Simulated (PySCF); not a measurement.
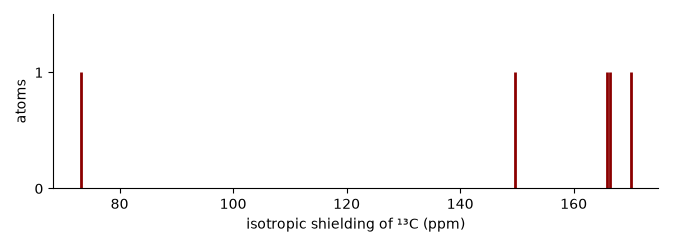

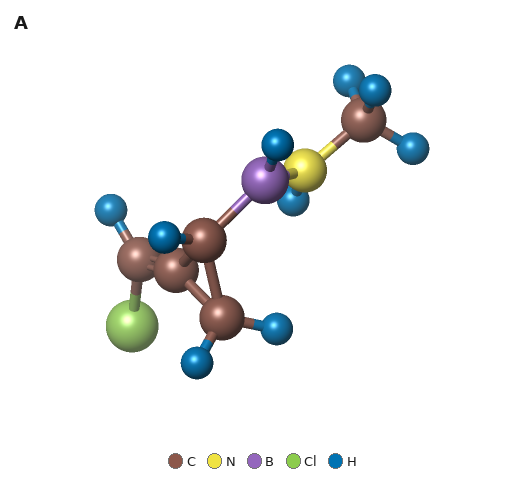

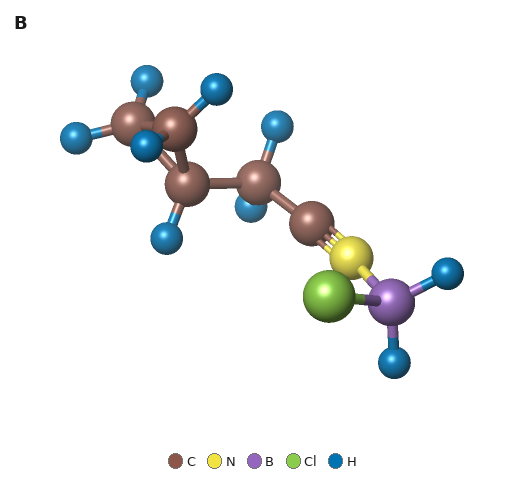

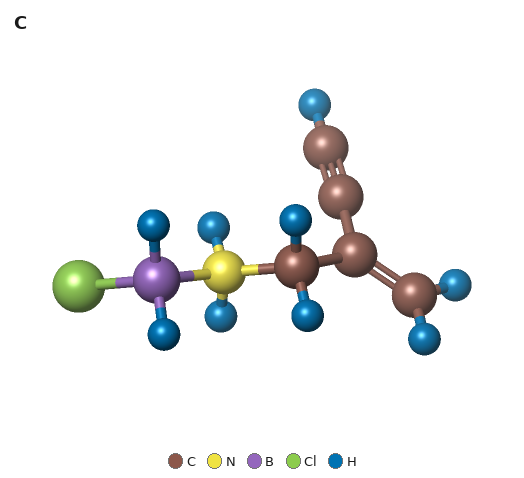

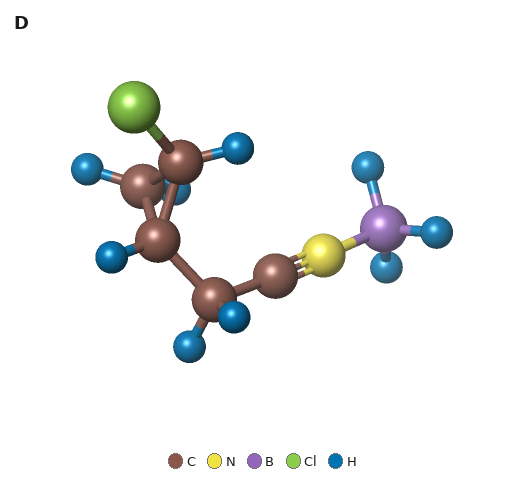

The sticks are computed shieldings of one of the molecules, for one fixed geometry (GFN2-xTB) with near-equal lines merged to their mean. Low shielding means a high chemical shift. Method: GIAO PBE0/pcSseg-1 NMR shielding, non-relativistic, gas phase (PySCF 2.14.0).

**Which molecule gives this pattern?**

D, `[BH3-][N+]#CC[C@@H]1C[C@H]1Cl`. Its 5 C atoms give lines at 73.1, 149.7, 165.8, 166.3, 170.0 ppm.

The geometry is semi-empirical. Around B such bond lengths and angles can be off by a tenth of an ångström or more and by several degrees, and values that hang on the shape move with them.

Run times: 4 timed runs behind this (PBE0/pcSseg-1 NMR shielding; inputs of 17 atoms) needed 27 to 35 s of wall time each, on one thread of Arm Neoverse V1. The hosts were shared with other jobs.
